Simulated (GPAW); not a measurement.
**Al2O2 monolayer: work function by functional and basis**

Aim: the work function of both faces of Al2O2 monolayer, and its spread over functionals and bases. Where a layer proves gapped, the work function hangs on where the smearing puts the Fermi level, and the band edges take its place.

Method: GPAW, PAW setups; layer in a repeated cell with vacuum, relaxation of atoms and in-plane cell, in the first sound run; inputs show where later runs differ, in GPAW 26.7.0.

## (1) Set-up

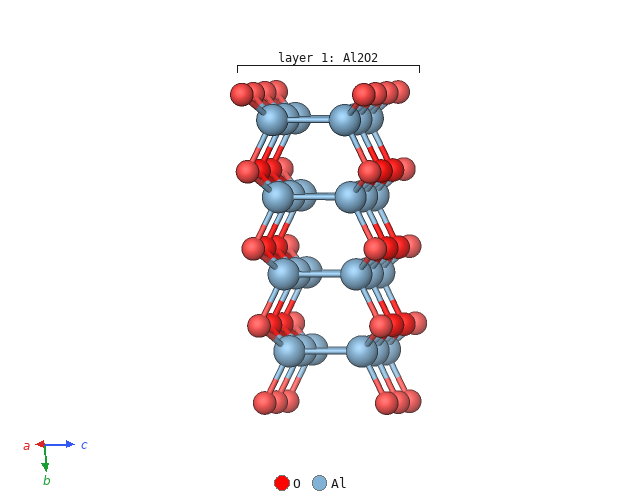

The starting structure, seen from the side, with the c axis across the page (oxygen red, aluminium light blue). 2×3×1 cells are drawn. Some periodic images of atoms are drawn too.

The cell holds 4 atoms: 2 O and 2 Al. Its edges and angles: a = 2.964 Å, b = 2.964 Å, c = 22.071 Å, α = 90.0°, β = 90.0°, γ = 120.0°. Vacuum lies along c.

Structure file:

```cif
data_structure
_symmetry_space_group_name_H-M 'P 1'
_symmetry_Int_Tables_number 1
_cell_length_a 2.9640
_cell_length_b 2.9640
_cell_length_c 22.0711
_cell_angle_alpha 90.000
_cell_angle_beta 90.000
_cell_angle_gamma 120.000
_cell_volume 167.92
loop_
_atom_site_label
_atom_site_type_symbol
_atom_site_fract_x
_atom_site_fract_y
_atom_site_fract_z
_atom_site_occupancy
O1 O 0.33333 0.66667 0.40777 1
Al2 Al 0.00000 0.00000 0.44518 1
Al3 Al 0.00000 0.00000 0.55482 1
O4 O 0.33333 0.66667 0.59223 1
```

## (2) Relaxing the atoms

The atoms are relaxed first, since the surface dipole, and with it the work function, follows the positions of the outer layers.

Input file run.py:

```python
import json
import numpy as np
from ase import Atoms
from ase.filters import FrechetCellFilter
from ase.optimize import BFGS
from gpaw import GPAW, PW

slab = Atoms(
    ['O', 'Al', 'Al', 'O'],
    positions=[
        [-0.00000, 1.71127, 9.00000],
        [0.00000, 0.00000, 9.82557],
        [0.00000, 0.00000, 12.24557],
        [-0.00000, 1.71127, 13.07114]],
    cell=[[2.964, 0.0, 0.0], [-1.482, 2.5669, 0.0], [0.0, 0.0, 22.0711]],
    pbc=[True, True, True])

slab.calc = GPAW(mode=PW(600), xc='PBE', kpts={'size': (12, 12, 1), 'gamma': True},
                 occupations={'name': 'fermi-dirac', 'width': 0.05}, nbands='200%',
                 convergence={'density': 1e-05}, maxiter=200,
                 symmetry={'tolerance': 1e-3}, txt='slab.txt')
result = {}
# The in-plane cell is free; stress needs a cell that repeats along all three vectors
path = []
opt = BFGS(FrechetCellFilter(slab, mask=[1, 1, 0, 0, 0, 1]), maxstep=0.2)
opt.attach(lambda: path.append((slab.get_potential_energy(), slab.positions.tolist(), slab.get_forces().tolist())))
result['relaxed'] = bool(opt.run(fmax=0.02, steps=45))
result['path'] = path
result['cell'] = slab.cell.tolist()
print('in-plane lattice', slab.cell.cellpar().round(4)[[0, 1, 5]])
energy = slab.get_potential_energy()
fermi = slab.calc.get_fermi_level()
v = slab.calc.get_electrostatic_potential().mean((0, 1)) - fermi
n = slab.calc.get_pseudo_density().mean((0, 1))
L = slab.cell[2, 2]
z = np.arange(len(v)) * L / len(v)
low, high = slab.positions[:, 2].min(), slab.positions[:, 2].max()
below, above = np.interp([low - 6.8, high + 6.8], z, v)
slopes = [np.interp(x, z, np.gradient(v, z)) for x in (low - 6.8, high + 6.8)]
eps = np.array([[slab.calc.get_eigenvalues(k, s) for k in range(len(slab.calc.get_ibz_k_points()))]
                for s in range(slab.calc.get_number_of_spins())]) - fermi
top, bottom = eps[eps < 0].max(), eps[eps > 0].min()
dipole = slab.get_dipole_moment()[2]
print(f'energy {energy:.4f} eV, Fermi level {fermi:.4f} eV, dipole {dipole:.5f} e A')
print(f'potential 6.8 A off the faces, from the Fermi level: lower {below:.4f} eV, upper {above:.4f} eV')
print(f'slope of the potential there: lower {slopes[0]:.5f}, upper {slopes[1]:.5f} eV/A')
print(f'nearest levels on the mesh: {top:.4f} and {bottom:.4f} eV')
print('magnetic moment', round(slab.get_magnetic_moment(), 3))
result.update(energy=energy, fermi=fermi, dipole=dipole, below=below, above=above, slopes=slopes, edges=[top, bottom],
              z=z.tolist(), v=v.tolist(), n=n.tolist(), positions=slab.positions.tolist(),
              forces=slab.get_forces(apply_constraint=False).tolist(), moments=slab.get_magnetic_moments().tolist())
json.dump(result, open('result.json', 'w'))
```

Launch:

```bash
$ OMP_NUM_THREADS=1 OPENBLAS_NUM_THREADS=1 python run.py
```

Output:

```text
Step          Energy          fmax
BFGS:    0      -26.136468        3.646572
BFGS:    1      -26.504514        1.610583
BFGS:    2      -26.593473        0.068660
BFGS:    3      -26.593429        0.055153
BFGS:    4      -26.593488        0.065529
BFGS:    5      -26.593666        0.051612
BFGS:    6      -26.593769        0.027632
BFGS:    7      -26.593611        0.011489
in-plane lattice [  2.9482   2.9482 120.    ]
energy -26.5936 eV, Fermi level -1.1685 eV, dipole 0.00035 e A
potential 6.8 A off the faces, from the Fermi level: lower 4.4340 eV, upper 4.4322 eV
slope of the potential there: lower 0.00013, upper 0.00065 eV/A
nearest levels on the mesh: -0.6081 and 0.6300 eV
magnetic moment 0.0
```

Run time: 4.3 min. Hardware: 1 thread of Arm Neoverse V1, shared host; peak memory 0.3 GiB.

Numbers from this step:

* dipole along the normal: 3.55e-4 e·Å
* levels nearest the Fermi level on the mesh: -0.6081, 0.6300 eV from the Fermi level

Electrostatic potential energy of an electron (without an applied field's), less the Fermi level, planar mean against z:

| z (Å) | electrostatic potential energy of an electron (without an applied field's), less the Fermi level, planar mean (eV) |
| --- | --- |
| 0 | 4.43 |
| 2 | 4.43 |
| 4 | 4.43 |
| 6 | 4.43 |
| 8 | 3.66 |
| 10 | -12.6 |
| 12 | -11.1 |
| 14 | 3.43 |
| 16 | 4.43 |
| 18 | 4.43 |
| 20 | 4.43 |

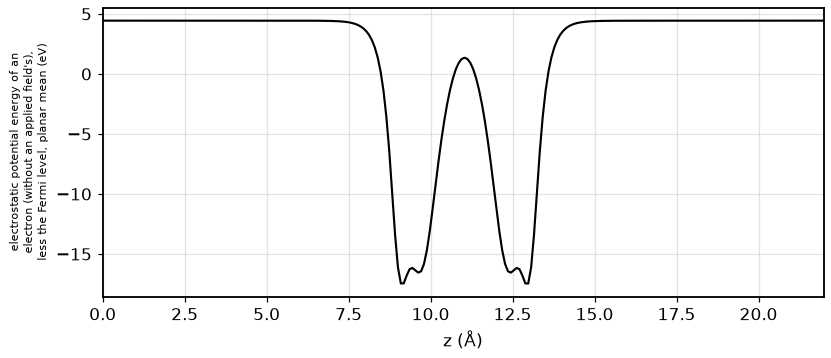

Electrostatic potential energy of an electron (without an applied field's), less the Fermi level, planar mean against z.

Table of pseudo valence density, planar mean by z:

| z (Å) | pseudo valence density, planar mean (e/Å³) |
| --- | --- |
| 6 | 5.7e-5 |
| 8 | 0.0565 |
| 10 | 0.184 |
| 12 | 0.175 |
| 14 | 0.0731 |
| 16 | 7.6e-5 |

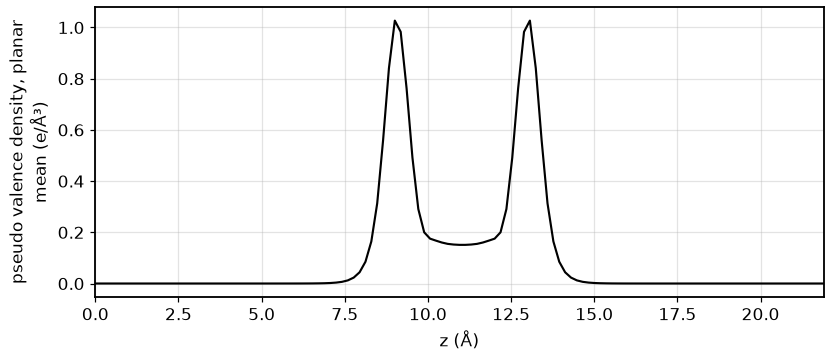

Pseudo valence density, planar mean, plotted against z.

The relaxation lowered the energy of the cell by 0.457 eV (energies extrapolated to zero smearing; the optimiser's log prints free energies). The largest force left on a free atom is 0.0087 eV/Å.

## (3) The slab's potential

With the geometry fixed, the planar mean of the potential gives the vacuum level on each side.

This step: GPAW, PAW setups; slab in vacuum (GPAW 26.7.0).

The cell differs from the one that the last finished run ended in (c 22.071 → 21.987 Å).

Changes to run.py since step 2:

```diff
@@ -3,4 +3,2 @@
 from ase import Atoms
-from ase.filters import FrechetCellFilter
-from ase.optimize import BFGS
 from gpaw import GPAW, PW
@@ -10,22 +8,15 @@
     positions=[
-        [-0.00000, 1.71127, 9.00000],
-        [0.00000, 0.00000, 9.82557],
-        [0.00000, 0.00000, 12.24557],
-        [-0.00000, 1.71127, 13.07114]],
-    cell=[[2.964, 0.0, 0.0], [-1.482, 2.5669, 0.0], [0.0, 0.0, 22.0711]],
-    pbc=[True, True, True])
+        [0.00000, 1.70212, 9.00000],
+        [0.00000, 0.00000, 9.68085],
+        [-0.00000, -0.00000, 12.30588],
+        [0.00000, 1.70212, 12.98674]],
+    cell=[[2.94816, -0.0, 0.0], [-1.47408, 2.55318, 0.0], [0.0, 0.0, 21.9867]],
+    pbc=[True, True, False])
 
-slab.calc = GPAW(mode=PW(600), xc='PBE', kpts={'size': (12, 12, 1), 'gamma': True},
+slab.calc = GPAW(mode=PW(500), xc='PBE', kpts={'size': (12, 12, 1), 'gamma': True},
                  occupations={'name': 'fermi-dirac', 'width': 0.05}, nbands='200%',
                  convergence={'density': 1e-05}, maxiter=200,
+                 poissonsolver={'dipolelayer': 'xy'},
                  symmetry={'tolerance': 1e-3}, txt='slab.txt')
 result = {}
-# The in-plane cell is free; stress needs a cell that repeats along all three vectors
-path = []
-opt = BFGS(FrechetCellFilter(slab, mask=[1, 1, 0, 0, 0, 1]), maxstep=0.2)
-opt.attach(lambda: path.append((slab.get_potential_energy(), slab.positions.tolist(), slab.get_forces().tolist())))
-result['relaxed'] = bool(opt.run(fmax=0.02, steps=45))
-result['path'] = path
-result['cell'] = slab.cell.tolist()
-print('in-plane lattice', slab.cell.cellpar().round(4)[[0, 1, 5]])
 energy = slab.get_potential_energy()
```

Output:

```text
energy -25.9113 eV, Fermi level -1.1532 eV, dipole 0.00032 e A
potential 6.8 A off the faces, from the Fermi level: lower 4.4367 eV, upper 4.4289 eV
slope of the potential there: lower -0.00101, upper 0.00102 eV/A
nearest levels on the mesh: -0.6071 and 0.6291 eV
magnetic moment 0.0
```

The job ended after 19 s (1 thread; peak memory 0.2 GiB).

Numbers from this step:

* dipole along the normal: 3.22e-4 e·Å
* levels nearest the Fermi level on the mesh: -0.6071, 0.6291 eV from the Fermi level
* upper work function: 4.429 eV
* lower work function: 4.437 eV
* upper ionisation energy: 5.036 eV

Electrostatic potential energy of an electron (without an applied field's), less the Fermi level, planar mean against z:

| z (Å) | electrostatic potential energy of an electron (without an applied field's), less the Fermi level, planar mean (eV) |
| --- | --- |
| 0 | 4.43 |
| 2 | 4.44 |
| 4 | 4.44 |
| 6 | 4.43 |
| 8 | 3.53 |
| 10 | -11.7 |
| 12 | -12.0 |
| 14 | 3.57 |
| 16 | 4.42 |
| 18 | 4.43 |
| 20 | 4.43 |

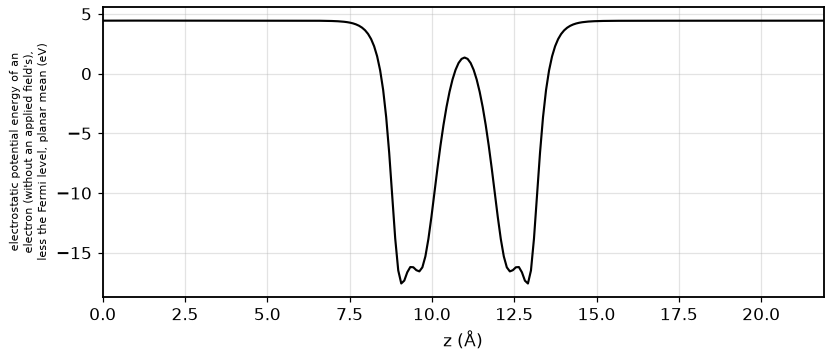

Electrostatic potential energy of an electron (without an applied field's), less the Fermi level, planar mean, plotted against z.

Table of pseudo valence density, planar mean by z:

| z (Å) | pseudo valence density, planar mean (e/Å³) |
| --- | --- |
| 6 | 7.2e-5 |
| 8 | 0.0664 |
| 10 | 0.180 |
| 12 | 0.181 |
| 14 | 0.0635 |
| 16 | 6.9e-5 |

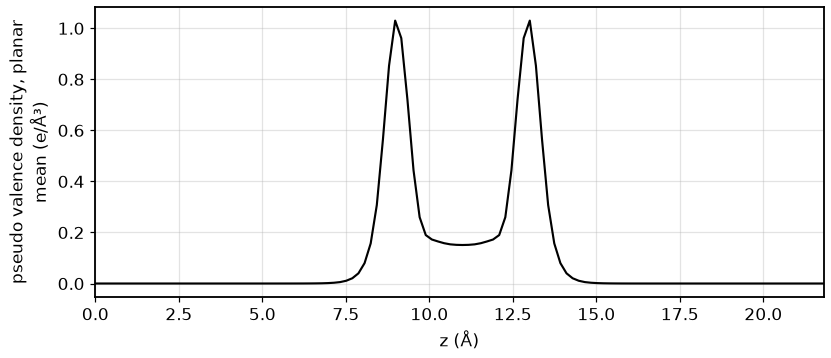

Pseudo valence density, planar mean against z.

The layer is gapped, so the Fermi level lies somewhere inside the gap, set by smearing and numerics, and these work functions are no property of the material; the band edges below the vacuum level are. The potential is flat to 0.001 eV/Å where it is read, so the vacuum is wide enough.

## (4) Self-consistent run: xc = "revPBE"

The same geometry under revPBE, to see how far the functional moves the levels against the vacuum.

Changes to run.py since step 3:

```diff
@@ -15,3 +15,3 @@
 
-slab.calc = GPAW(mode=PW(500), xc='PBE', kpts={'size': (12, 12, 1), 'gamma': True},
+slab.calc = GPAW(mode=PW(500), xc='revPBE', kpts={'size': (12, 12, 1), 'gamma': True},
                  occupations={'name': 'fermi-dirac', 'width': 0.05}, nbands='200%',
```

Output:

```text
energy -24.7944 eV, Fermi level -1.0286 eV, dipole 0.00032 e A
potential 6.8 A off the faces, from the Fermi level: lower 4.3017 eV, upper 4.2938 eV
slope of the potential there: lower -0.00101, upper 0.00101 eV/A
nearest levels on the mesh: -0.6053 and 0.6278 eV
magnetic moment 0.0
```

Wall time 20 s (1 thread); peak memory 0.2 GiB.

This step gave:

```yaml
levels_nearest_the_fermi_level_on_the_mesh: -0.6053, 0.6278 eV from the Fermi level
upper_work_function: 4.294 eV
lower_work_function: 4.302 eV
upper_ionisation_energy: 4.899 eV
```

Table of electrostatic potential energy of an electron (without an applied field's), less the Fermi level, planar mean by z:

| z (Å) | electrostatic potential energy of an electron (without an applied field's), less the Fermi level, planar mean (eV) |
| --- | --- |
| 0 | 4.30 |
| 2 | 4.30 |
| 4 | 4.30 |
| 6 | 4.30 |
| 8 | 3.40 |
| 10 | -11.8 |
| 12 | -12.1 |
| 14 | 3.44 |
| 16 | 4.29 |
| 18 | 4.29 |
| 20 | 4.29 |

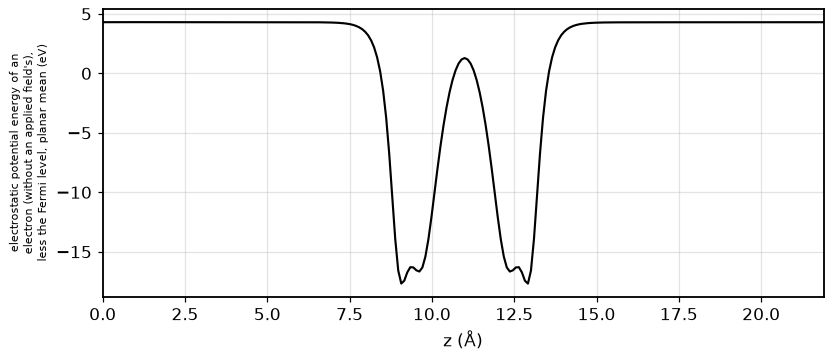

Electrostatic potential energy of an electron (without an applied field's), less the Fermi level, planar mean against z.

The pseudo valence density, planar mean by z:

| z (Å) | pseudo valence density, planar mean (e/Å³) |
| --- | --- |
| 6 | 7.5e-5 |
| 8 | 0.0660 |
| 10 | 0.179 |
| 12 | 0.180 |
| 14 | 0.0630 |
| 16 | 7.2e-5 |

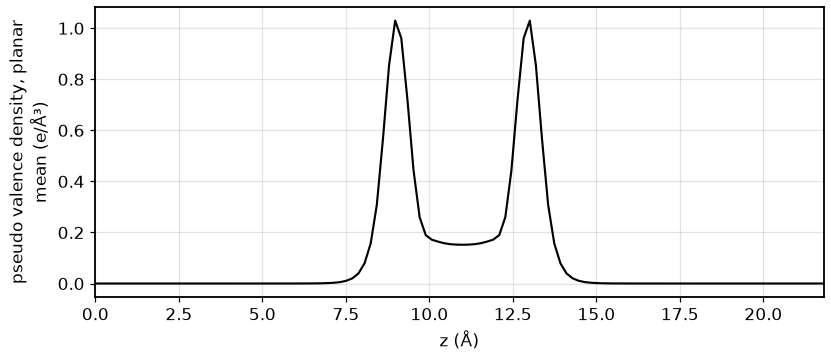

Pseudo valence density, planar mean, plotted against z.

Force by atom:

| atom | x (eV/Å) | y (eV/Å) | z (eV/Å) | size |
| --- | --- | --- | --- | --- |
| O1 | 0.000 | 0.000 | -0.198 | 0.198 |
| Al2 | 0.000 | 0.000 | 0.127 | 0.127 |
| Al3 | 0.000 | 0.000 | -0.127 | 0.127 |
| O4 | 0.000 | 0.000 | 0.198 | 0.198 |

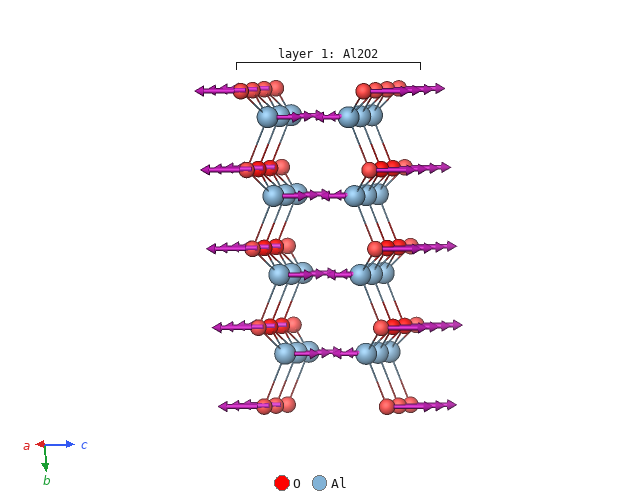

Force as arrows, the longest 0.198 eV/Å. 2×3×1 cells are drawn. Some periodic images of atoms are drawn too.

The highest filled level lies 0.605 eV under the Fermi level, so the ionisation energy from the upper face is 4.294 + 0.605 = 4.899 eV, against 5.036 eV in the base run.

## (5) Self-consistent run: xc = "vdW-DF2"

The same geometry under vdW-DF2, to see how far the functional moves the levels against the vacuum (the van der Waals functionals take revPBE setups).

Changes to run.py since step 4:

```diff
@@ -15,3 +15,3 @@
 
-slab.calc = GPAW(mode=PW(500), xc='revPBE', kpts={'size': (12, 12, 1), 'gamma': True},
+slab.calc = GPAW(mode=PW(500), xc='vdW-DF2', kpts={'size': (12, 12, 1), 'gamma': True},
                  occupations={'name': 'fermi-dirac', 'width': 0.05}, nbands='200%',
```

Output:

```text
energy -91.6727 eV, Fermi level -1.4853 eV, dipole 0.00032 e A
potential 6.8 A off the faces, from the Fermi level: lower 4.8950 eV, upper 4.8871 eV
slope of the potential there: lower -0.00102, upper 0.00103 eV/A
nearest levels on the mesh: -0.8462 and 0.8653 eV
magnetic moment 0.0
```

Wall time 74 s (1 thread); peak memory 0.36 GiB.

This step gave:

- levels nearest the Fermi level on the mesh: -0.8462, 0.8653 eV from the Fermi level
- upper work function: 4.887 eV
- lower work function: 4.895 eV
- upper ionisation energy: 5.733 eV

The highest filled level lies 0.846 eV under the Fermi level, so the ionisation energy from the upper face is 4.887 + 0.846 = 5.733 eV, against 5.036 eV in the base run.

## (6) Self-consistent run: xc = "RPBE"

The same geometry under RPBE, to see how far the functional moves the levels against the vacuum.

Changes to run.py since step 5:

```diff
@@ -15,3 +15,3 @@
 
-slab.calc = GPAW(mode=PW(500), xc='vdW-DF2', kpts={'size': (12, 12, 1), 'gamma': True},
+slab.calc = GPAW(mode=PW(500), xc='RPBE', kpts={'size': (12, 12, 1), 'gamma': True},
                  occupations={'name': 'fermi-dirac', 'width': 0.05}, nbands='200%',
```

Output:

```text
energy -24.6337 eV, Fermi level -1.0189 eV, dipole 0.00032 e A
potential 6.8 A off the faces, from the Fermi level: lower 4.2987 eV, upper 4.2909 eV
slope of the potential there: lower -0.00100, upper 0.00101 eV/A
nearest levels on the mesh: -0.6057 and 0.6283 eV
magnetic moment 0.0
```

Elapsed: 20 s, on 1 thread; peak memory 0.2 GiB.

This step gave:

```yaml
levels_nearest_the_fermi_level_on_the_mesh: -0.6057, 0.6283 eV from the Fermi level
upper_work_function: 4.291 eV
lower_work_function: 4.299 eV
upper_ionisation_energy: 4.897 eV
```

The highest filled level lies 0.606 eV under the Fermi level, so the ionisation energy from the upper face is 4.291 + 0.606 = 4.897 eV, against 5.036 eV in the base run.

## (7) OptPBE vdW: xc = "optPBE-vdW"

The same geometry under optPBE-vdW, to see how far the functional moves the levels against the vacuum (the van der Waals functionals take revPBE setups).

Changes to run.py since step 6:

```diff
@@ -15,3 +15,3 @@
 
-slab.calc = GPAW(mode=PW(500), xc='RPBE', kpts={'size': (12, 12, 1), 'gamma': True},
+slab.calc = GPAW(mode=PW(500), xc='optPBE-vdW', kpts={'size': (12, 12, 1), 'gamma': True},
                  occupations={'name': 'fermi-dirac', 'width': 0.05}, nbands='200%',
```

Output:

```text
energy -40.9296 eV, Fermi level -1.3193 eV, dipole 0.00032 e A
potential 6.8 A off the faces, from the Fermi level: lower 4.6605 eV, upper 4.6527 eV
slope of the potential there: lower -0.00103, upper 0.00104 eV/A
nearest levels on the mesh: -0.6882 and 0.7102 eV
magnetic moment 0.0
```

Wall time 28 s (1 thread); peak memory 0.36 GiB.

Numbers from this step:

```yaml
levels_nearest_the_fermi_level_on_the_mesh: -0.6882, 0.7102 eV from the Fermi level
upper_work_function: 4.653 eV
lower_work_function: 4.661 eV
upper_ionisation_energy: 5.341 eV
```

The electrostatic potential energy of an electron (without an applied field's), less the Fermi level, planar mean by z:

| z (Å) | electrostatic potential energy of an electron (without an applied field's), less the Fermi level, planar mean (eV) |
| --- | --- |
| 0 | 4.66 |
| 2 | 4.66 |
| 4 | 4.66 |
| 6 | 4.66 |
| 8 | 3.69 |
| 10 | -11.8 |
| 12 | -12.0 |
| 14 | 3.73 |
| 16 | 4.65 |
| 18 | 4.65 |
| 20 | 4.65 |

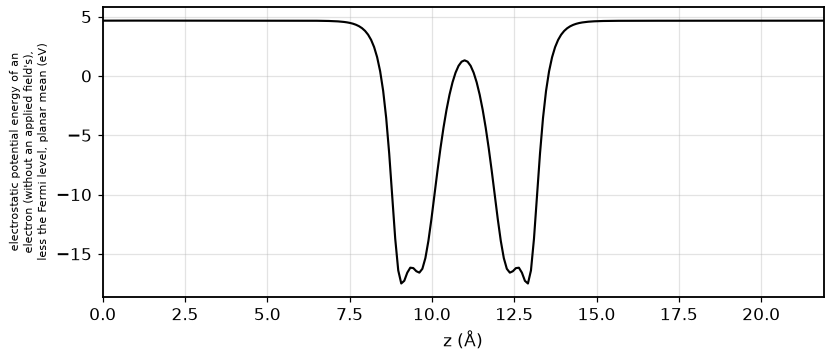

Electrostatic potential energy of an electron (without an applied field's), less the Fermi level, planar mean, plotted against z.

The highest filled level lies 0.688 eV under the Fermi level, so the ionisation energy from the upper face is 4.653 + 0.688 = 5.341 eV, against 5.036 eV in the base run.

## (8) Self-consistent run: xc = "LDA"

The same geometry under LDA, to see how far the functional moves the levels against the vacuum.

Changes to run.py since step 7:

```diff
@@ -15,3 +15,3 @@
 
-slab.calc = GPAW(mode=PW(500), xc='optPBE-vdW', kpts={'size': (12, 12, 1), 'gamma': True},
+slab.calc = GPAW(mode=PW(500), xc='LDA', kpts={'size': (12, 12, 1), 'gamma': True},
                  occupations={'name': 'fermi-dirac', 'width': 0.05}, nbands='200%',
```

Output:

```text
energy -28.5327 eV, Fermi level -1.4419 eV, dipole 0.00032 e A
potential 6.8 A off the faces, from the Fermi level: lower 4.7385 eV, upper 4.7307 eV
slope of the potential there: lower -0.00102, upper 0.00103 eV/A
nearest levels on the mesh: -0.5978 and 0.6193 eV
magnetic moment 0.0
```

Elapsed: 19 s, on 1 thread; peak memory 0.19 GiB.

Numbers from this step:

* levels nearest the Fermi level on the mesh: -0.5978, 0.6193 eV from the Fermi level
* upper work function: 4.731 eV
* lower work function: 4.739 eV
* upper ionisation energy: 5.329 eV

The highest filled level lies 0.598 eV under the Fermi level, so the ionisation energy from the upper face is 4.731 + 0.598 = 5.329 eV, against 5.036 eV in the base run.

[end of part 1 of 2]

[Logs are printed without paths, hosts, clocks, repeated set-up lines and the standing remarks that a program may print on its own settings, such as how far it seeks lower states.]

[Hosts, paths, dates, database ids (printed as entryN), source tags and the programs' standing remarks are cut or masked in the printed files.]
